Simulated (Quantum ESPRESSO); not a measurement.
**CdGe (Pm-3m): what goes wrong in a phonon run**

Aim: a sound run on CdGe (Pm-3m), then inputs with one fault each.

Program: Quantum ESPRESSO 7.5. Level of theory: DFT LDA, scalar-relativistic, plane waves, GBRV ultrasoft pseudopotentials. Results are calculated unless marked as measured.

The structure was built from a prototype and need not be the compound's stable phase.

## (1) Starting point

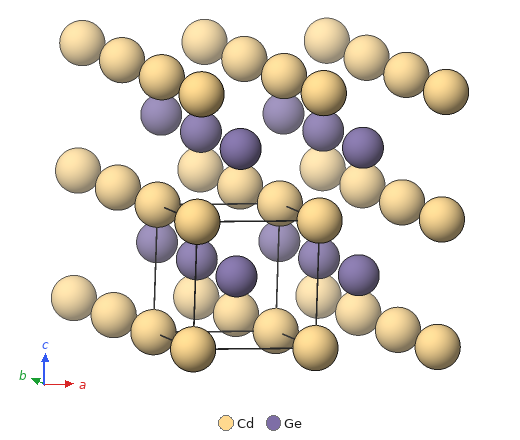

Start, viewed slightly off an axis; cadmium orange, germanium purple. 2×3×2 cells are drawn. Some periodic images of atoms are drawn too.

As a file:

```
Cd Ge
1.0
     3.39516    0.00000    0.00000
     0.00000    3.39516    0.00000
     0.00000    0.00000    3.39516
Cd Ge
1 1
Direct
  0.00000 0.00000 0.00000
  0.50000 0.50000 0.50000
```

## (2) Self-consistent run for the response

The response is built on this ground state, so it is converged far tighter than an energy would need. Occupations are smeared.

scf.in reads:

```
 &control
    calculation='scf',
    prefix='x',
    outdir='./tmp',
    pseudo_dir='./pseudo',
    tprnfor=.true.,
    tstress=.true.,
 /
 &system
    ibrav=1,
    celldm(1)=6.41592466,
    nat=2,
    ntyp=2,
    ecutwfc=45.0,
    ecutrho=270.0,
    occupations='smearing',
    smearing='mv',
    degauss=0.02,
 /
 &electrons
    conv_thr=1.0d-12,
    mixing_beta=0.7,
    electron_maxstep=100,
 /
ATOMIC_SPECIES
 Cd    112.4140  Cd.upf
 Ge     72.6300  Ge.upf
ATOMIC_POSITIONS crystal
 Cd     0.000000000   0.000000000   0.000000000
 Ge     0.500000000   0.500000000   0.500000000
K_POINTS automatic
 12 12 12 0 0 0
```

Launch:

```
$ OMP_NUM_THREADS=1 mpirun -n 4 pw.x -nk 4 -in scf.in > scf.out
```

The program printed:

```text
[banners, grids, parts of the stress and lines that vanish by symmetry left out]
Program PWSCF v.7.5
     bravais-lattice index     =            1
     lattice parameter (alat)  =       6.4159  a.u.
[...]
kinetic-energy cutoff     =      45.0000  Ry
     charge density cutoff     =     270.0000  Ry
     scf convergence threshold =      1.0E-12
[...]
Exchange-correlation=  SLA  PZ   NOGX NOGC
                           (   1   1   0   0   0   0   0)
[...]
48 Sym. Ops., with inversion, found
[...]
number of k points=    84  Marzari-Vanderbilt smearing, width (Ry)=  0.0200
[...]
End of self-consistent calculation
[...]
the Fermi energy is    11.5857 ev
!    total energy              =    -327.56683021 Ry
[...]
convergence has been achieved in  10 iterations
[...]
atom    1 type  1   force =     0.00000000    0.00000000    0.00000000
     atom    2 type  2   force =     0.00000000    0.00000000    0.00000000
     Total force =     0.000000     Total SCF correction =     0.000000
[...]
total   stress  (Ry/bohr**3)                   (kbar)     P=        4.74
[...]
XML data file, charge density, pseudopotentials, collected wavefunctions

   JOB DONE.
```

Run time: 10 s. Hardware: 4 MPI ranks of Arm Neoverse V1, shared host; 42 s of CPU time.

Numbers from this step:

| Item | Value |
| --- | --- |
| volume per atom | 19.57 Å³ |
| pressure | 0.4740 GPa |
| gap on the k-mesh | 0 eV |

The cell stands at 0.47 GPa, so the frequencies below are those of a cell under stress.

## (3) Zone-centre response

At q = 0 one unit cell holds all displacements; symmetry groups them into irreducible representations that are solved one by one. With smeared occupations no response to a homogeneous field can be asked.

ph.in reads:

```
phonons
 &inputph
    prefix='x',
    outdir='./tmp',
    fildyn='g.dyn',
    tr2_ph=1.0d-18,
    alpha_mix(1)=0.4,
    nmix_ph=8,
 /
0.000000000000 0.000000000000 0.000000000000
```

Launch:

```
$ OMP_NUM_THREADS=1 mpirun -n 4 ph.x -nk 4 -in ph.in > ph.out
```

The program printed:

```text
[banners, grids, parts of the stress and lines that vanish by symmetry left out]
[banner, memory and clock lines left out]
Program PHONON v.7.5

     ./tmp/x.save/

     IMPORTANT: XC functional enforced from input :
     Exchange-correlation= PZ
                           (   1   1   0   0   0   0   0)
     Any further DFT definition will be discarded
     Please, verify this is what you really want

     G-vector sticks info

     negative rho (up, down):  2.101E-02 0.000E+00
     Reading collected, re-writing distributed wavefunctions in ./tmp/

     Number and degeneracy of irreps per q-point
       N         xq(1)         xq(2)         xq(3)   N irreps
       1   0.000000000   0.000000000   0.000000000       2
        3   3

     Calculation of q =    0.0000000   0.0000000   0.0000000

     phonons

     bravais-lattice index     =            1
     lattice parameter (alat)  =       6.4159  a.u.
     unit-cell volume          =     264.1057 (a.u.)^3
     number of atoms/cell      =            2
     number of atomic types    =            2
     kinetic-energy cut-off    =      45.0000  Ry
     charge density cut-off    =     270.0000  Ry
     convergence threshold     =      1.0E-18
     beta                      =       0.4000
     number of iterations used =            8
     Exchange-correlation= PZ
                           (   1   1   0   0   0   0   0)

     celldm(1)=    6.41592  celldm(2)=    0.00000  celldm(3)=    0.00000
     celldm(4)=    0.00000  celldm(5)=    0.00000  celldm(6)=    0.00000

     crystal axes: (cart. coord. in units of alat)
               a(1) = (  1.0000  0.0000  0.0000 )
               a(2) = (  0.0000  1.0000  0.0000 )
               a(3) = (  0.0000  0.0000  1.0000 )

     reciprocal axes: (cart. coord. in units 2 pi/alat)
               b(1) = (  1.0000  0.0000  0.0000 )
               b(2) = (  0.0000  1.0000  0.0000 )
               b(3) = (  0.0000  0.0000  1.0000 )

     Atoms inside the unit cell:

     Cartesian axes

     site n.  atom      mass           positions (alat units)
        1  Cd    112.4140   tau(    1) = (    0.00000    0.00000    0.00000  )
        2  Ge     72.6300   tau(    2) = (    0.50000    0.50000    0.50000  )

     Computing dynamical matrix for
                    q = (   0.0000000   0.0000000   0.0000000 )

     49 Sym.Ops. (with q -> -q+G )

     G cutoff =  281.5286  (  19837 G-vectors)     FFT grid: ( 36, 36, 36)
     G cutoff =  187.6857  (  10827 G-vectors)  smooth grid: ( 27, 27, 27)

     number of k points=    84  Marzari-Vanderbilt smearing, width (Ry)=  0.0200
                       cart. coord. in units 2pi/alat
        k(    1) = (   0.0000000   0.0000000   0.0000000), wk =   0.0011574
        k(    2) = (   0.0000000   0.0000000   0.0833333), wk =   0.0069444
        k(    3) = (   0.0000000   0.0000000   0.1666667), wk =   0.0069444
        [... further k-points left out ...]

     PseudoPot. # 1 for Cd read from file:
     ./pseudo/Cd.upf
     Pseudo is Ultrasoft + core correction, Zval = 12.0
     Using radial grid of  889 points,  6 beta functions with:
                l(1) =   0
                l(2) =   0
                l(3) =   1
                l(4) =   1
                l(5) =   2
                l(6) =   2
     Q(r) pseudized with  6 coefficients,  rinner =    1.000   1.000   1.000
                                                       1.000   1.000

     PseudoPot. # 2 for Ge read from file:
     ./pseudo/Ge.upf
     Pseudo is Ultrasoft + core correction, Zval = 14.0
     Using radial grid of  873 points,  6 beta functions with:
                l(1) =   0
                l(2) =   0
                l(3) =   1
                l(4) =   1
                l(5) =   2
                l(6) =   2
     Q(r) pseudized with  8 coefficients,  rinner =    1.400   1.400   1.400
                                                       1.400   1.400

     Mode symmetry, O_h (m-3m)  point group:

     Atomic displacements:
     There are    2 irreducible representations

     Representation     1      3 modes -  To be done

     Representation     2      3 modes -  To be done

     Alpha used in Ewald sum =   2.6000

     negative rho (up, down):  2.101E-02 0.000E+00

     Representation #   1 modes #   1   2   3

     Self-consistent Calculation
      iter #   1   av.it.:   5.9
      thresh= 1.000E-02 alpha_mix =  0.400 |ddv_scf|^2 =  7.623E-06
      iter #   2   av.it.:   9.8
      thresh= 2.761E-04 alpha_mix =  0.400 |ddv_scf|^2 =  6.105E-07
      iter #   3   av.it.:   9.8
      thresh= 7.813E-05 alpha_mix =  0.400 |ddv_scf|^2 =  4.646E-08
      iter #   4   av.it.:  10.6
      thresh= 2.155E-05 alpha_mix =  0.400 |ddv_scf|^2 =  2.537E-09
      iter #   5   av.it.:  11.0
      thresh= 5.037E-06 alpha_mix =  0.400 |ddv_scf|^2 =  1.279E-11
      iter #   6   av.it.:  11.5
      thresh= 3.576E-07 alpha_mix =  0.400 |ddv_scf|^2 =  1.396E-12
      iter #   7   av.it.:  11.8
      thresh= 1.181E-07 alpha_mix =  0.400 |ddv_scf|^2 =  1.327E-14
      iter #   8   av.it.:  11.9
      thresh= 1.152E-08 alpha_mix =  0.400 |ddv_scf|^2 =  6.765E-17
      iter #   9   av.it.:   9.7
      thresh= 8.225E-10 alpha_mix =  0.400 |ddv_scf|^2 =  1.724E-17
      iter #  10   av.it.:  11.6
      thresh= 4.152E-10 alpha_mix =  0.400 |ddv_scf|^2 =  1.514E-20

     End of self-consistent calculation

     Convergence has been achieved

     Representation #   2 modes #   4   5   6

     Self-consistent Calculation
      iter #   1   av.it.:   4.8
      thresh= 1.000E-02 alpha_mix =  0.400 |ddv_scf|^2 =  3.351E-06
      iter #   2   av.it.:  10.0
      thresh= 1.831E-04 alpha_mix =  0.400 |ddv_scf|^2 =  7.668E-08
      iter #   3   av.it.:  10.5
      thresh= 2.769E-05 alpha_mix =  0.400 |ddv_scf|^2 =  2.606E-09
      iter #   4   av.it.:  11.6
      thresh= 5.105E-06 alpha_mix =  0.400 |ddv_scf|^2 =  7.953E-11
      iter #   5   av.it.:  11.8
      thresh= 8.918E-07 alpha_mix =  0.400 |ddv_scf|^2 =  6.007E-13
      iter #   6   av.it.:  11.3
      thresh= 7.751E-08 alpha_mix =  0.400 |ddv_scf|^2 =  1.182E-13
      iter #   7   av.it.:  11.8
      thresh= 3.439E-08 alpha_mix =  0.400 |ddv_scf|^2 =  1.236E-15
      iter #   8   av.it.:  11.6
      thresh= 3.515E-09 alpha_mix =  0.400 |ddv_scf|^2 =  3.385E-18
      iter #   9   av.it.:  11.7
      thresh= 1.840E-10 alpha_mix =  0.400 |ddv_scf|^2 =  5.512E-19

     End of self-consistent calculation

     Convergence has been achieved

     Number of q in the star =    1
     List of q in the star:
          1   0.000000000   0.000000000   0.000000000

     Diagonalizing the dynamical matrix

     q = (    0.000000000   0.000000000   0.000000000 )

 **************************************************************************
     freq (    1) =      -0.160135 [THz] =      -5.341534 [cm-1]
     freq (    2) =      -0.160135 [THz] =      -5.341534 [cm-1]
     freq (    3) =      -0.160135 [THz] =      -5.341534 [cm-1]
     freq (    4) =       3.159090 [THz] =     105.375890 [cm-1]
     freq (    5) =       3.159090 [THz] =     105.375890 [cm-1]
     freq (    6) =       3.159090 [THz] =     105.375890 [cm-1]
 **************************************************************************

     Mode symmetry, O_h (m-3m)  point group:

     freq (   1-   3) =         -5.3  [cm-1]   --> T_1u G_15  G_4- I
     freq (   4-   6) =        105.4  [cm-1]   --> T_1u G_15  G_4- I
```

Run time: 2.3 min. Hardware: 4 MPI ranks.

Read from the output:

| Item | Value |
| --- | --- |
| largest acoustic frequency at the zone centre before the sum rule | -5.34 cm⁻¹ |
| highest optical zone-centre mode (no LO-TO term) | 105.4 cm⁻¹ |
| lowest optical zone-centre mode | 105.4 cm⁻¹ |

The acoustic modes at Γ come out as far as 5.3 cm⁻¹ from zero, where they should vanish, a small numerical error.

## (4) Linear response at Γ: a threshold far too loose

A fault is put into the input on purpose.

It starts from a fresh copy of the ground state of step 2.

ph.in reads:

```
phonons
 &inputph
    prefix='x',
    outdir='./tmp',
    fildyn='b.dyn',
    tr2_ph=1.0d-04,
    alpha_mix(1)=0.4,
    nmix_ph=8,
 /
0.000000000000 0.000000000000 0.000000000000
```

The program printed:

```text
[banners, grids, parts of the stress and lines that vanish by symmetry left out]
[banner, memory and clock lines left out]
Program PHONON v.7.5

     ./tmp/x.save/

     IMPORTANT: XC functional enforced from input :
     Exchange-correlation= PZ
                           (   1   1   0   0   0   0   0)
     Any further DFT definition will be discarded
     Please, verify this is what you really want

     G-vector sticks info

     negative rho (up, down):  2.101E-02 0.000E+00
     Reading collected, re-writing distributed wavefunctions in ./tmp/

     Number and degeneracy of irreps per q-point
       N         xq(1)         xq(2)         xq(3)   N irreps
       1   0.000000000   0.000000000   0.000000000       2
        3   3

     Calculation of q =    0.0000000   0.0000000   0.0000000

     phonons

     bravais-lattice index     =            1
     lattice parameter (alat)  =       6.4159  a.u.
     unit-cell volume          =     264.1057 (a.u.)^3
     number of atoms/cell      =            2
     number of atomic types    =            2
     kinetic-energy cut-off    =      45.0000  Ry
     charge density cut-off    =     270.0000  Ry
     convergence threshold     =      1.0E-04
     beta                      =       0.4000
     number of iterations used =            8
     Exchange-correlation= PZ
                           (   1   1   0   0   0   0   0)

     celldm(1)=    6.41592  celldm(2)=    0.00000  celldm(3)=    0.00000
     celldm(4)=    0.00000  celldm(5)=    0.00000  celldm(6)=    0.00000

     crystal axes: (cart. coord. in units of alat)
               a(1) = (  1.0000  0.0000  0.0000 )
               a(2) = (  0.0000  1.0000  0.0000 )
               a(3) = (  0.0000  0.0000  1.0000 )

     reciprocal axes: (cart. coord. in units 2 pi/alat)
               b(1) = (  1.0000  0.0000  0.0000 )
               b(2) = (  0.0000  1.0000  0.0000 )
               b(3) = (  0.0000  0.0000  1.0000 )

     Atoms inside the unit cell:

     Cartesian axes

     site n.  atom      mass           positions (alat units)
        1  Cd    112.4140   tau(    1) = (    0.00000    0.00000    0.00000  )
        2  Ge     72.6300   tau(    2) = (    0.50000    0.50000    0.50000  )

     Computing dynamical matrix for
                    q = (   0.0000000   0.0000000   0.0000000 )

     49 Sym.Ops. (with q -> -q+G )

     G cutoff =  281.5286  (  19837 G-vectors)     FFT grid: ( 36, 36, 36)
     G cutoff =  187.6857  (  10827 G-vectors)  smooth grid: ( 27, 27, 27)

     number of k points=    84  Marzari-Vanderbilt smearing, width (Ry)=  0.0200
                       cart. coord. in units 2pi/alat
        k(    1) = (   0.0000000   0.0000000   0.0000000), wk =   0.0011574
        k(    2) = (   0.0000000   0.0000000   0.0833333), wk =   0.0069444
        k(    3) = (   0.0000000   0.0000000   0.1666667), wk =   0.0069444
        [... further k-points left out ...]

     PseudoPot. # 1 for Cd read from file:
     ./pseudo/Cd.upf
     Pseudo is Ultrasoft + core correction, Zval = 12.0
     Using radial grid of  889 points,  6 beta functions with:
                l(1) =   0
                l(2) =   0
                l(3) =   1
                l(4) =   1
                l(5) =   2
                l(6) =   2
     Q(r) pseudized with  6 coefficients,  rinner =    1.000   1.000   1.000
                                                       1.000   1.000

     PseudoPot. # 2 for Ge read from file:
     ./pseudo/Ge.upf
     Pseudo is Ultrasoft + core correction, Zval = 14.0
     Using radial grid of  873 points,  6 beta functions with:
                l(1) =   0
                l(2) =   0
                l(3) =   1
                l(4) =   1
                l(5) =   2
                l(6) =   2
     Q(r) pseudized with  8 coefficients,  rinner =    1.400   1.400   1.400
                                                       1.400   1.400

     Mode symmetry, O_h (m-3m)  point group:

     Atomic displacements:
     There are    2 irreducible representations

     Representation     1      3 modes -  To be done

     Representation     2      3 modes -  To be done

     Alpha used in Ewald sum =   2.6000

     negative rho (up, down):  2.101E-02 0.000E+00

     Representation #   1 modes #   1   2   3

     Self-consistent Calculation
      iter #   1   av.it.:   5.9
      thresh= 1.000E-02 alpha_mix =  0.400 |ddv_scf|^2 =  7.623E-06

     End of self-consistent calculation

     Convergence has been achieved

     Representation #   2 modes #   4   5   6

     Self-consistent Calculation
      iter #   1   av.it.:   4.8
      thresh= 1.000E-02 alpha_mix =  0.400 |ddv_scf|^2 =  3.351E-06

     End of self-consistent calculation

     Convergence has been achieved

     Number of q in the star =    1
     List of q in the star:
          1   0.000000000   0.000000000   0.000000000

     Diagonalizing the dynamical matrix

     q = (    0.000000000   0.000000000   0.000000000 )

 **************************************************************************
     freq (    1) =    -196.410880 [THz] =   -6551.561755 [cm-1]
     freq (    2) =    -196.410880 [THz] =   -6551.561755 [cm-1]
     freq (    3) =    -196.410880 [THz] =   -6551.561755 [cm-1]
     freq (    4) =     -74.617727 [THz] =   -2488.979461 [cm-1]
     freq (    5) =     -74.617727 [THz] =   -2488.979461 [cm-1]
     freq (    6) =     -74.617727 [THz] =   -2488.979461 [cm-1]
 **************************************************************************

     Mode symmetry, O_h (m-3m)  point group:

     freq (   1-   3) =      -6551.6  [cm-1]   --> T_1u G_15  G_4- I
     freq (   4-   6) =      -2489.0  [cm-1]   --> T_1u G_15  G_4- I
```

Run time: 12 s. Hardware: 4 MPI ranks.

The program raised no error, yet the settings are not those of a careful run.

The fault: a threshold far too loose; the modes run from -6552 to -2489 cm⁻¹, where the sound run has -5 to 105 cm⁻¹.

The self-consistent response stops after a few iterations; the threshold belongs many orders lower.

## (5) Linear response at Γ: no wavevector line

A fault is put into the input on purpose.

It starts from a fresh copy of the ground state of step 2.

ph.in reads:

```
phonons
 &inputph
    prefix='x',
    outdir='./tmp',
    fildyn='b.dyn',
    tr2_ph=1.0d-18,
    alpha_mix(1)=0.4,
    nmix_ph=8,
 /
```

The program printed:

```text
[banner, memory and clock lines left out]
Program PHONON v.7.5

 %%%%%%%%%%%%%%%%%%%%%%%%%%%%%%%%%%%%%%%%%%%%%%%%%%%%%%%%%%%%%%%%%%%%%%%%%%%%%%
     Error in routine phq_readin (1):
     reading xq
 %%%%%%%%%%%%%%%%%%%%%%%%%%%%%%%%%%%%%%%%%%%%%%%%%%%%%%%%%%%%%%%%%%%%%%%%%%%%%%

     stopping ...
```

The job ended after 0.48 s (4 MPI ranks).

The program refused the input: “Error in routine phq_readin (1): reading xq”.

The fault: no wavevector line.

Without ldisp the wavevector has to follow the namelist.

## (6) What came out

```
A threshold far too loose (ph.x) : ran to the end; the modes run from -6552 to -2489 cm⁻¹, where the sound run has -5 to 105 cm⁻¹
No wavevector line (ph.x)        : refused: Error in routine phq_readin (1): reading xq
```

**Reading.** An error message ends the chain for no wavevector line. It runs on without an error for a threshold far too loose; there the results, not the exit status, have to be read.

[Host names and launcher messages were left out of these logs when they were recorded.]

[Logs are printed without paths, hosts, clocks, repeated set-up lines and the standing remarks that a program may print on its own settings, such as how far it seeks lower states.]

[Hosts, paths, dates, database ids (printed as entryN), source tags and the programs' standing remarks are cut or masked in the printed files.]
